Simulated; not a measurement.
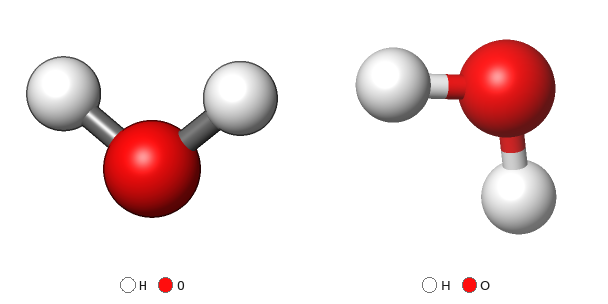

Two views of one molecule.

The computed structure is the end point of a PBE0-D4/def2-TZVP optimisation.

Give the formula.

Answer. H2O, 3 atoms: 2 hydrogen and 1 oxygen.

Give the symmetry (Schoenflies symbol).

Answer. C2v.

How many bonds of each kind are drawn?

Answer. 2 O–H. Sticks follow a distance rule.

More results for the same structure follow; atom numbers are the same in all pictures, views and colours differ.

Geometry

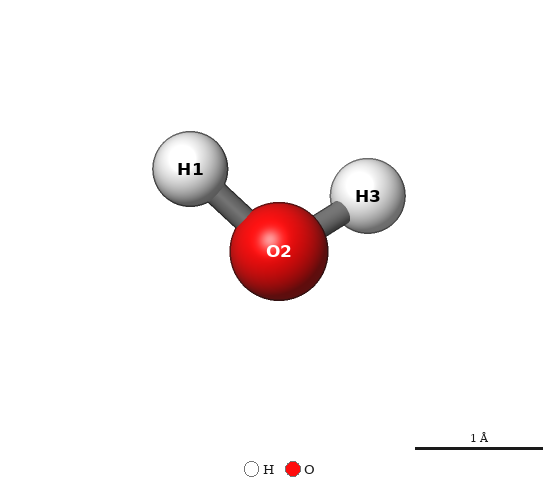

Numbered structure.

How are the neighbours of atom 2 arranged?

Answer. O2 has 2 neighbours (H1 at 0.96, H3 at 0.96 Å); the arrangement is bent.

Vibrations

Harmonic vibrations computed with RKS PBE0-D4/def2-TZVP at a stationary point of the same level.

List the wavenumbers.

Answer. 3 modes: 1623, 3852, 3959 cm⁻¹.

Charges

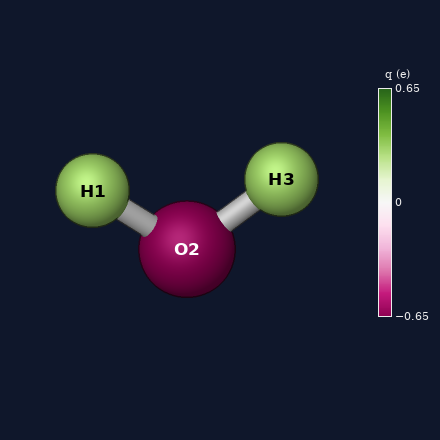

Atoms are coloured by their Mulliken charges. Properties computed with RKS PBE0-D4/def2-TZVP.

Give the Mulliken charges atom by atom.

| atom | value (e) |
| --- | --- |
| H1 | 0.32 |
| O2 | −0.65 |
| H3 | 0.32 |

Dipole moment

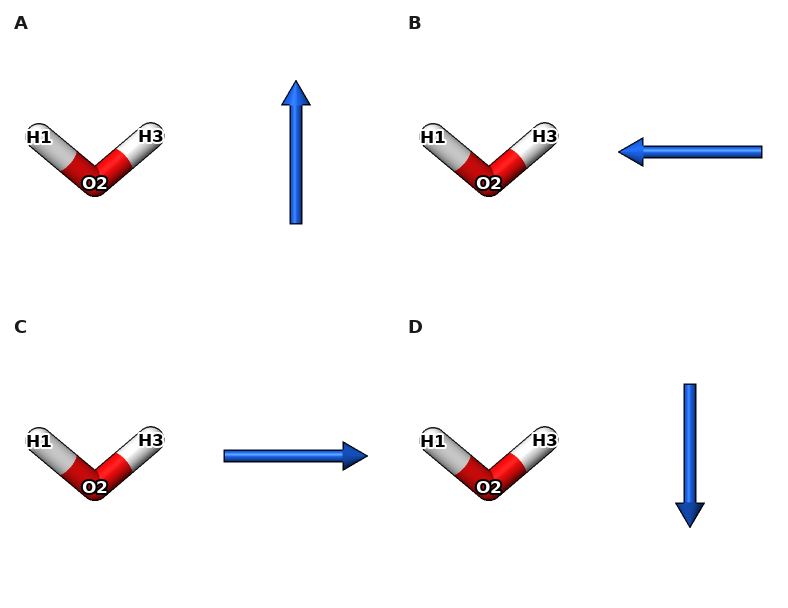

The same molecule four times, each with an arrow. Properties computed with RKS PBE0-D4/def2-TZVP.

Which arrow points along the dipole moment, from the negative to the positive end?

Answer. A. The dipole moment is 2.07 D; it points from the side of O2 to the side of H1, H3 (the outermost atoms at the two ends).

Mulliken values depend strongly on the basis set and can even reverse the polarity of a bond.

Wall times with 3 atoms in the input: PBE0-D4/def2-TZVP relaxation, 0.6 s; PBE0-D4/def2-TZVP vibrational analysis, 0.7 s. They ran on 8 threads of Arm Neoverse V1. Launch command: `dft run in.yaml --threads 8 --pin off --events-out ev --progress --plain --max-ram 19148MiB`. Each time covers all that its run computed. The hosts were shared with other jobs. The program was a development build.
